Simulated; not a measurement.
# Phonon calculation, with input and output: Zr$_{3}$TiO$_{8}$ (part 1 of 2)

Zr$_{3}$TiO$_{8}$ (12 atoms in the cell), computed with DFT, PBEsol, plane waves, PAW, no spin polarisation.

The structure was built on a prototype by a generator; it need not be a known phase. The geometry comes from this level: PBEsol. Figures and captions count atoms from 1; the log counts them from 0 in places.

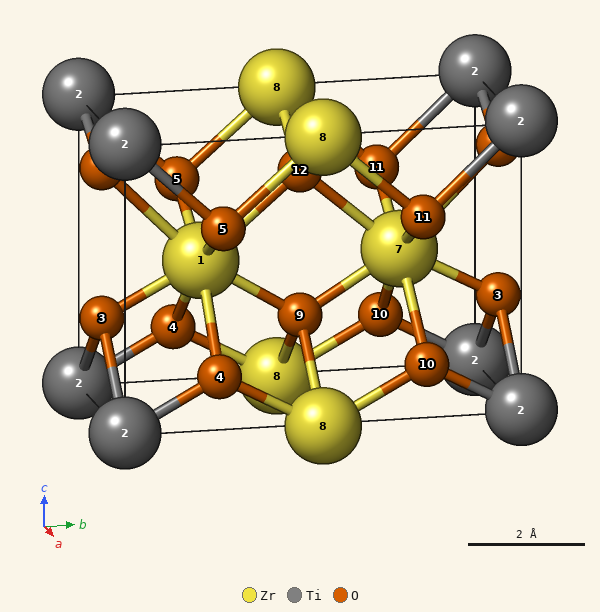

The structure as given in the input (ball-and-stick view of the cell of the calculation, seen slightly off an axis; atoms are numbered from 1 in the order of the input). An atom can appear more than once, as a periodic image.

**The input**
```yaml
crystal:
  lattice:
    - [3.5327948055, 0.0, 0.0]
    - [0.0, 7.0747212867, 0.0]
    - [0.0, 0.0, 5.1859378967]
  atoms:
    - { symbol: Zr, position: [0.5, 0.2494838104, 0.4995566601] }
    - { symbol: Ti, position: [0.0, 0.0, 0.0083158724] }
    - { symbol: O, position: [0.5, 0.0, 0.3196137905] }
    - { symbol: O, position: [0.0, 0.2385242898, 0.1838134935] }
    - { symbol: O, position: [0.0, 0.2479053803, 0.6955089395] }
    - { symbol: O, position: [0.5, 0.0, 0.8400798068] }
    - { symbol: Zr, position: [0.5, 0.7505161896, 0.4995566601] }
    - { symbol: Zr, position: [0.0, 0.5, -0.0075692489] }
    - { symbol: O, position: [0.5, 0.5, 0.2900937046] }
    - { symbol: O, position: [0.0, 0.7614757102, 0.1838134935] }
    - { symbol: O, position: [0.0, 0.7520946197, 0.6955089395] }
    - { symbol: O, position: [0.5, 0.5, 0.7917078883] }
kpoints:
  mp_grid: { grid: [6, 4, 4] }
hamiltonian:
  xc: pbesol
scf:
  occupations: { method: fixed }
phonons:
  method: dfpt
  dielectric: true
  qpoints: [[0, 0, 0]]
  rigid_motions: translations
```

**Output**
```
Engine: dft, x86_64-unknown-linux-gnu
Pseudopotentials: kind: paw
Pseudopotential: Zr, paw, valence charge 12, recommended cutoff 420 eV (normal), Zr.paw
Pseudopotential: Ti, paw, valence charge 12, recommended cutoff 420 eV (normal), Ti.paw
Pseudopotential: O, paw, valence charge 6, recommended cutoff 420 eV (normal), O.paw
Functional definition: PBEsol
  exchange = pbesol_x
  correlation = pbesol_c
Crystal: 12 atoms, lattice volume = 129.615 Å³
Basis set: ecut = 420 eV, 2541 PW (Γ), exchange–correlation on 48×96×72 points (8 copies of the dense FFT grid, shifted against one another)
Bands: 60, of which v1, the nominal top of the filled ones, is band 48 counted from 1 (47 counted from 0)
Symmetry: 4 space group operations
k-points: 52 of 96 (irreducible under 1 space group operation, time reversal used)
Non-local potential: Zr, projectors of the file, l = 0: 3, l = 1: 2, l = 2: 2, l = 3: 2
Non-local potential: Ti, projectors of the file, l = 0: 3, l = 1: 2, l = 2: 3, l = 3: 1
Non-local potential: O, projectors of the file, l = 0: 2, l = 1: 2, l = 2: 1
PAW form: soft (Blöchl's): semilocal exchange-correlation on the pseudo side does not see the compensation charge
PAW frozen core: Zr, regenerated for the run's functional, and the local potential with it (the file was generated under x = pbe(κ = 0.804, μ = 0.2195149727645171), c = pbe(β = 0.06672455060314922))
PAW frozen core: Ti, regenerated for the run's functional, and the local potential with it (the file was generated under x = pbe(κ = 0.804, μ = 0.2195149727645171), c = pbe(β = 0.06672455060314922))
PAW frozen core: O, regenerated for the run's functional, and the local potential with it (the file was generated under x = pbe(κ = 0.804, μ = 0.2195149727645171), c = pbe(β = 0.06672455060314922))
PAW one-centre angular grid: Zr, 590 points (default); XC on 64 Gauss nodes
PAW one-centre angular grid: Ti, 590 points (default); XC on 64 Gauss nodes
PAW one-centre angular grid: O, 110 points (default); XC on 64 Gauss nodes
Initial density: superposition of atomic densities (neutral atoms: chi_scale 0, normalization atom), corrected by the library's trained network
Initial wavefunctions: pseudopotential atomic-orbital guess
Functional: x = pbesol(κ = 0.804, μ = 0.12345679012345678), c = pbesol(β = 0.046)
SCF iter   1: F=—  HF=-19366.336365 eV  |F-HF|=—  |Δ(HF+E_count)|=         —  Δρ=1.83e-2  dr2=3.52e-1  ethr=1.77e-3  ⟨swp⟩=4.0  Hψ=10374  notcnv=0  defer=451
preconditioner: auto → Resta (q_TF=auto, 2.595 Å⁻¹)  ε∞=4.9  [insulator: Δε(μ)=2.558 eV  Ē_g=14.922 eV  n_scr=42 (ndim 8)  ℏωp=29.5 eV  f_vac=0.016  ε∞_Penn≈4.9]
SCF iter   2: F=—  HF=-19366.263609 eV  |F-HF|=—  |Δ(HF+E_count)|=   7.28e-2  Δρ=6.91e-3  dr2=5.58e-2  ethr=3.66e-4  ⟨swp⟩=2.0  Hψ=5259  notcnv=0  defer=511
SCF iter   3: F=—  HF=-19366.254649 eV  |F-HF|=—  |Δ(HF+E_count)|=   8.96e-3  Δρ=2.33e-3  dr2=5.19e-3  ethr=5.82e-5  ⟨swp⟩=2.8  Hψ=5182  notcnv=0  defer=514
SCF iter   4: F=—  HF=-19366.254135 eV  |F-HF|=—  |Δ(HF+E_count)|=   5.13e-4  Δρ=1.16e-3  dr2=1.19e-3  ethr=5.41e-6  ⟨swp⟩=2.0  Hψ=4013  notcnv=0  defer=520
SCF iter   5: F=—  HF=-19366.253930 eV  |F-HF|=—  |Δ(HF+E_count)|=   2.05e-4  Δρ=3.56e-4  dr2=1.46e-4  ethr=1.24e-6  ⟨swp⟩=2.0  Hψ=4117  notcnv=0  defer=518
SCF iter   6: F=—  HF=-19366.254022 eV  |F-HF|=—  |Δ(HF+E_count)|=   9.21e-5  Δρ=1.28e-4  dr2=1.96e-5  ethr=1.52e-7  ⟨swp⟩=2.0  Hψ=4101  notcnv=0  defer=395
SCF iter   7: F=—  HF=-19366.253955 eV  |F-HF|=—  |Δ(HF+E_count)|=   6.74e-5  Δρ=8.28e-5  dr2=7.93e-6  ethr=2.04e-8  ⟨swp⟩=2.0  Hψ=4383  notcnv=0  defer=394
SCF iter   8: F=—  HF=-19366.254377 eV  |F-HF|=—  |Δ(HF+E_count)|=   4.22e-4  Δρ=2.12e-5  dr2=4.86e-7  ethr=8.26e-9  ⟨swp⟩=2.0  Hψ=4671  notcnv=0  defer=394
SCF iter   9: F=—  HF=-19366.254378 eV  |F-HF|=—  |Δ(HF+E_count)|=   4.62e-7  Δρ=9.00e-6  dr2=8.91e-8  ethr=5.06e-10  ⟨swp⟩=2.0  Hψ=4356  notcnv=0  defer=394
SCF iter  10: F=—  HF=-19366.254378 eV  |F-HF|=—  |Δ(HF+E_count)|=   1.08e-9  Δρ=3.79e-6  dr2=1.57e-8  ethr=9.28e-11  ⟨swp⟩=2.0  Hψ=4350  notcnv=0  defer=394
SCF iter  11: F=—  HF=-19366.254378 eV  |F-HF|=—  |Δ(HF+E_count)|=   1.70e-9  Δρ=1.01e-6  dr2=9.09e-10  ethr=1.63e-11  ⟨swp⟩=2.0  Hψ=4021  notcnv=0  defer=394
SCF iter  12: F=—  HF=-19366.254378 eV  |F-HF|=—  |Δ(HF+E_count)|=  9.06e-10  Δρ=4.03e-7  dr2=1.63e-10  ethr=1.00e-12  ⟨swp⟩=2.0  Hψ=4289  notcnv=0  defer=394
SCF iter  13: F=-19366.254378 eV  HF=-19366.254378 eV  |F-HF|=7.28e-12  |Δ(HF+E_count)|=  1.42e-10  Δρ=1.11e-7  dr2=1.62e-11  ethr=1.00e-12  ⟨swp⟩=14.0  Hψ=17999  notcnv=0
SCF 1 converged in 13 iterations: F = -19366.254378 eV  dr2 = 1.62e-11
  greatest PAW one-centre occupation: 0.999 electrons in one spin orbital (limit 2), on the Ti atom at site 1 (counted from 0), in its partial waves of l = 0
the response reads at least the filled bands of the reference SCF and the lowest empty band at each k-point, and that SCF's band table does not vouch for those bands. The notice of the band table in this run's record says why
NSCF: frozen V_eff on 36 k-points
NSCF: frozen V_eff on 36 k-points
DFPT response loops at q = (0, 0, 0) (fractional): preconditioner auto → Resta (q_TF=auto, 2.595 Å⁻¹)  ε∞=4.7 (no band partly filled); β = 1.00, the filter's whole step (`scf.mixing.beta` (0.50) is not read by the response loops at its default; to damp them type it under 1.00, their step now; it binds the ground state too); Anderson in place of MSR1; while a model of the screening serves, it and β = 1 on shorter waves in the place of filter and β
DFPT response loops at Γ: preconditioner auto → Resta (q_TF=auto, 2.595 Å⁻¹)  ε∞=4.7 (no band partly filled); β = 1.00, the filter's whole step (`scf.mixing.beta` (0.50) is not read by the response loops at its default; to damp them type it under 1.00, their step now; it binds the ground state too); Broyden in place of MSR1
── the response to a field inside a basis, on 6×4×4 k-points: an SCF that follows is theirs, and a resumed run solves both again ──
Bands: 49, of which v1, the nominal top of the filled ones, is band 48 counted from 1 (47 counted from 0)
k-points: 12 of 96 (time reversal used)
Initial density: handed on by an earlier stage of this run
Initial wavefunctions: pseudopotential atomic-orbital guess (no wavefunctions were taken with the density)
Eigensolver: Dense (12 Hₖ)
SCF iter   1: F=—  HF=-19366.087736 eV  |F-HF|=—  |Δ(HF+E_count)|=         —  Δρ=7.43e-4  dr2=1.71e-4  ethr=1.00e-1
preconditioner: auto → Resta (q_TF=auto, 2.595 Å⁻¹)  ε∞=6.0  [insulator: Δε(μ)=2.899 eV  Ē_g=13.244 eV  n_scr=42 (ndim 8)  ℏωp=29.5 eV  f_vac=0.013  ε∞_Penn≈6.0]
SCF iter   2: F=—  HF=-19366.087777 eV  |F-HF|=—  |Δ(HF+E_count)|=   4.17e-5  Δρ=3.57e-4  dr2=6.38e-5  ethr=1.78e-7
SCF iter   3: F=—  HF=-19366.087796 eV  |F-HF|=—  |Δ(HF+E_count)|=   1.85e-5  Δρ=1.81e-4  dr2=1.62e-5  ethr=6.64e-8
SCF iter   4: F=—  HF=-19366.087801 eV  |F-HF|=—  |Δ(HF+E_count)|=   5.13e-6  Δρ=6.55e-5  dr2=5.44e-6  ethr=1.69e-8
SCF iter   5: F=—  HF=-19366.087800 eV  |F-HF|=—  |Δ(HF+E_count)|=   6.67e-7  Δρ=1.86e-5  dr2=4.47e-7  ethr=5.66e-9
SCF iter   6: F=-19366.087800 eV  HF=-19366.087800 eV  |F-HF|=1.56e-10  |Δ(HF+E_count)|=   2.19e-8  Δρ=7.30e-6  dr2=7.58e-8  ethr=4.65e-10
SCF 1 converged in 6 iterations: F = -19366.087800 eV  dr2 = 7.58e-8
DFPT response loops at Γ: preconditioner auto → Resta (q_TF=auto, 2.595 Å⁻¹)  ε∞=4.5 (no band partly filled); β = 1.00, the filter's whole step (`scf.mixing.beta` (0.50) is not read by the response loops at its default; to damp them type it under 1.00, their step now; it binds the ground state too); Broyden in place of MSR1
SCF converged after 13 iterations
Free energy (F): -19366.254378 eV
Harris-Foulkes:  -19366.254378 eV  (|F-HF|=7.28e-12)
Internal energy: -19366.254378 eV  (E = F + TS)
E sigma→0 (E₀):  -19366.254378 eV
Fermi energy:    11.064682 eV
--- Per-component energies (eV) ---
  E_band       = -375.924150
  E_kinetic    = 2683.387080
  E_local      = -4906.589681  (includes V_loc(G=0)·N_el)
  E_nonlocal   = 622.444763
  E_hartree    = 1684.184576
  E_xc         = -1169.808548
  E_vxc        = -1452.253727  (∫ρ·V_xc dr)
  E_paw        = -10935.137254  (= ΣΔE_a)
  E_vpaw       = -691.301683  (= ΣTr[D̂ρ^β])
  E_aug_tail   = 0.019991  (compensation charges beyond the density's cutoff)
  E_ewald      = -7345.674153
  E_core_change = 0.918849  (= ΣΔE_core)
  E_smearing   = -0.000000  (= −TS)
  E_closure    = 0.000000  (closes the sum)
  Σ components = -19366.254378   (vs F -19366.254378, Δ=0.00e0)
--- Band table (eV; the first three rows and the last of 52) ---
  k-point 0: bands = ["-45.3370", "-36.4641", "-36.1941", "-36.1736", "-21.7174", "-21.6976", "-21.5789", "-14.9700", "-14.8403", "-14.7065", "-14.5081", "-14.4604", "-14.3778", "-14.2487", "-14.2352", "-14.2262", "-6.8087", "-5.6260", "-5.5657", "-5.2658", "-4.9350", "-4.8887", "-4.8886", "-4.4115", "5.8414", "6.0601", "6.1818", "6.3230", "6.4737", "6.6511", "7.7822", "7.8219", "7.8270", "7.9244", "8.2762", "8.4602", "8.5856", "8.7384", "9.3105", "9.3305", "9.4097", "9.6081", "9.8360", "10.5087", "10.6737", "10.7891", "10.8654", "10.9276", "13.8476", "14.0687", "15.1130", "15.1530", "15.4076", "15.9523", "16.0591", "16.1517", "16.2555", "16.2976", "16.6205", "17.6440"]
  k-point 1: bands = ["-45.3370", "-36.4632", "-36.1951", "-36.1736", "-21.7174", "-21.6978", "-21.5789", "-15.0061", "-14.7666", "-14.7500", "-14.5014", "-14.4442", "-14.3926", "-14.2510", "-14.2421", "-14.2260", "-6.5562", "-5.7216", "-5.6150", "-5.2781", "-5.2062", "-4.8567", "-4.7942", "-4.4501", "6.2535", "6.3740", "6.4636", "6.5869", "6.6832", "6.8842", "7.4624", "7.5067", "7.6813", "7.8177", "7.9460", "8.3344", "8.9681", "9.0491", "9.1860", "9.2113", "9.2360", "9.7885", "9.8375", "9.8534", "10.3769", "10.4941", "10.8245", "10.8727", "13.8412", "14.0315", "15.1211", "15.3016", "15.4126", "15.6909", "15.9260", "16.0149", "16.1565", "16.5041", "16.7554", "17.8306"]
```

Run time: the PBEsol phonon run behind this took 59 s on one NVIDIA H100 GPU, with 2 threads of AMD EPYC 7R13 (Zen 3). The host was shared, and the program was a development build.
